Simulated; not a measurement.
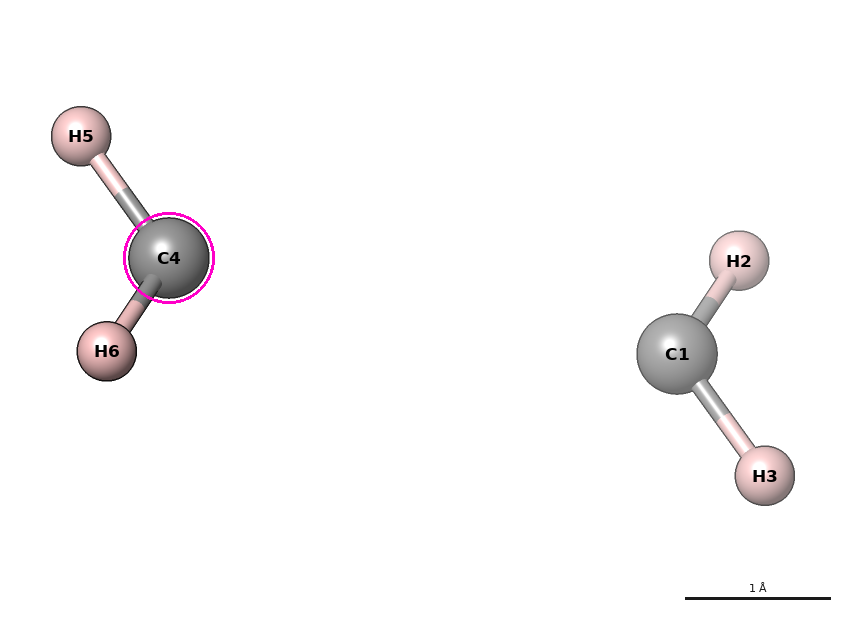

Figure made from data computed with an electronic-structure code.

Orthographic view. Atoms fade into the background with distance from the viewer. Geometry: a fixed input geometry, not necessarily a minimum.

Question: Name the neighbours of the circled atom.

Answer: The circled atom is C4; it is bonded to H5, H6.

Question: Which atom is farthest from the viewer?

Answer: H2, 1.5 Å behind the mean position.

Question: Which atom is nearest the viewer?

Answer: H6, 1.5 Å in front of the mean position.
